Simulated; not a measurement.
A series of calculations on AlH$_{2}$ClF$_{2}$

## 1. Relaxation

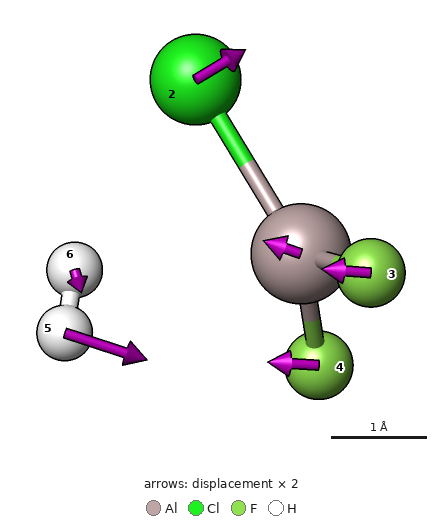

This is a relaxation of AlH2ClF2. The starting structure is drawn; purple arrows show the displacements, magnified 2 times. The two geometries are superimposed by the best rigid fit.

The picture is a ball-and-stick view, seen at a tilt.

The run was meant to prepare an end point of a later path (reaction) calculation, from a guessed geometry; whether the relaxed structure still is that end point isn't judged here.

All numbers below come from an electronic-structure code, RKS B3LYP/cc-pVDZ.

Input
```yaml
crystal:
  periodic: [false, false, false]
  atoms:
    - { symbol: Al, position_ang: [-0.001195, 0.232865, 0.104388] }
    - { symbol: Cl, position_ang: [-0.003902, 0.483433, 2.279058] }
    - { symbol: F, position_ang: [1.445339, 0.21066, -0.737072] }
    - { symbol: F, position_ang: [-1.447611, 0.142347, -0.732403] }
    - { symbol: H, position_ang: [0.083095, -2.4282, 0.810964] }
    - { symbol: H, position_ang: [0.068175, -1.906704, 1.310066] }
basis:
  gaussian: { orbitals: cc-pVDZ }
hamiltonian:
  xc: b3lyp
relax:
  f_tol: 0.03
  max_steps: 50
output:
  orbitals: {}
```

Launched with:
```bash
dft run input.yaml --threads 1 --pin off --max-ram 2048MiB --backend cpu --events-out ev --progress --plain --runs-dir out
```

> Atoms of which element are displaced furthest, and by how much?

Hydrogen: up to 0.46 Å, against 0.33 Å for chlorine.

> What did the optimiser do to the structure, and how much energy did it gain?

The atom that moves furthest after the best rigid fit is H5 (0.46 Å). Largest moves by element: H 0.46 Å, Cl 0.33 Å, F 0.28 Å, Al 0.22 Å. Near-neighbour distances that change, for instance: Al1–H5 2.755 → 2.259 Å, Al1–H6 2.457 → 2.251 Å, Al1–Cl2 2.189 → 2.105 Å, H5–H6 0.722 → 0.769 Å. After 8 accepted moves (9 points after the start) the energy has fallen by 4.93 kcal/mol. The largest force component goes from 1.3 to 0.027 eV/Å. The line search rejected the trial step at point 2 of the run, counted from 0. Cost: 17 s on 1 thread of Intel(R) Xeon(R) 6975P-C (Granite Rapids), with other jobs on the host, peak memory 0.16 GiB.

Limits of the set-up: the start holds two separate molecules, 2.5 Å apart at their closest, whose relative position is a soft coordinate and is computed without a dispersion correction.

## 2. Relaxation

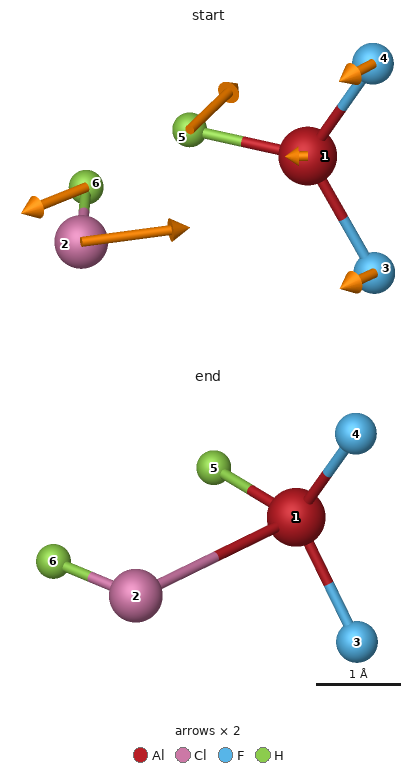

The structure of AlH$_{2}$ClF$_{2}$ before (top) and after (bottom) a relaxation, at one scale. The orange arrows give the displacements, magnified 2 times.

A ball-and-stick model, seen at a tilt.

The run was meant to prepare an end point of a later path (reaction) calculation, from a guessed geometry; whether the relaxed structure still is that end point isn't judged here.

Computed with RKS B3LYP/cc-pVDZ. (no spin polarisation; force threshold 0.03 eV/Å; at most 50 steps)

Question: Describe what moved and what it gained.

Answer: Over 9 accepted moves (10 points after the start) the energy falls by 5.87 kcal/mol. Largest force component: 0.78 eV/Å at the start, 0.018 eV/Å at the end. The line search rejected the trial step at point 2 of the run, counted from 0. The largest move after the best rigid fit is that of Cl2, 0.68 Å. Largest moves by element: Cl 0.68 Å, H 0.63 Å, F 0.30 Å, Al 0.14 Å. Near-neighbour distances that change, for instance: Al1–Cl2 3.427 → 2.703 Å, Cl2–H6 1.340 → 1.301 Å, Al1–F3 1.681 → 1.690 Å, Al1–H5 1.562 → 1.569 Å. New bonds form, among them: Al1–Cl2 (3.43 → 2.70 Å). Among the angles between lasting bonds that change: F3–Al1–F4 119.3° → 117.0°.

## 3. Path

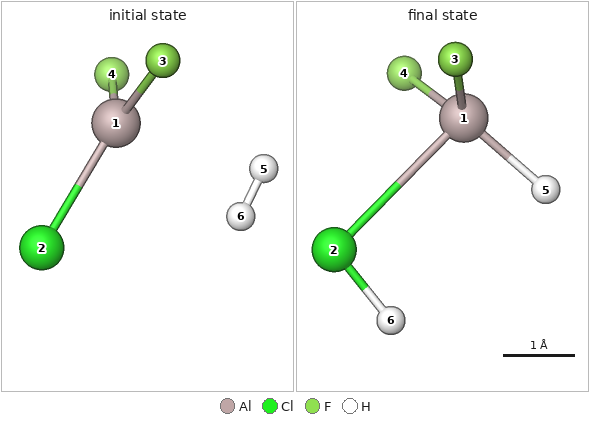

The two relaxed end points of a path for AlH$_{2}$ClF$_{2}$, made up at the start of AlClF₂ and H$_{2}$. A ball-and-stick model, seen at a tilt.

Level of theory: RKS B3LYP/cc-pVDZ.

Set-up: 7 movable images; climbing image; force threshold 0.05 eV/Å; iteration limit 60.

Start:
```xyz
6

Al    0.0049    0.1043    0.2779
Cl   -0.0109    0.8195    2.2580
F     1.4495   -0.0039   -0.5710
F    -1.4352   -0.0855   -0.5647
H     0.0707   -2.1473    0.4456
H     0.0649   -1.9527    1.1891
```

End:
```xyz
6

Al    0.0217   -0.5251   -0.3559
Cl    0.0118    0.0029    2.2949
F     1.4384    0.3342   -0.6901
F    -1.4431    0.2519   -0.6840
H     0.0665   -2.0849   -0.1922
H     0.0486   -1.2446    2.6624
```

Q: What barrier does the band find between them, and by what path?

A: Forward barrier 133.3 kJ/mol, backward barrier 35.8 kJ/mol, with image 4 at the top; the reaction energy is +97.5 kJ/mol. Breaking: H5–H6 (0.77 → 1.23 at the top → 2.98 Å). Forming: Al1–H5 (2.26 → 1.66 at the top → 1.57 Å), Cl2–H6 (2.97 → 1.47 at the top → 1.30 Å). The band converged in 9 iterations. The largest component of the band force went from 3.2 to 0.046 eV/Å. The climbing image converged on the top of the path. Its vibrational analysis gives one imaginary mode (775i cm⁻¹), as a transition state must have.

Energies of the converged images:

```tsv
image	path (Å)	E (kJ/mol)
0	0.00	0.0
1	0.36	4.8
2	0.73	28.3
3	1.09	89.2
4	1.45	133.3
5	1.80	119.7
6	2.14	107.3
7	2.48	99.8
8	2.82	97.5
```

The geometry at the top of the path:

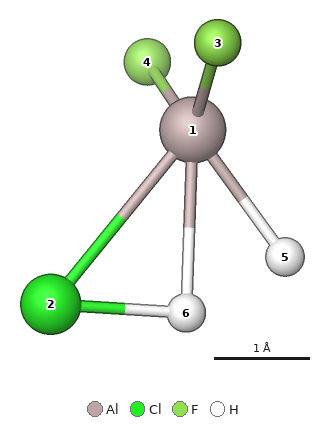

Limits of the set-up: the start holds two separate molecules, 2.3 Å apart at their closest, whose relative position is a soft coordinate and is computed without a dispersion correction.
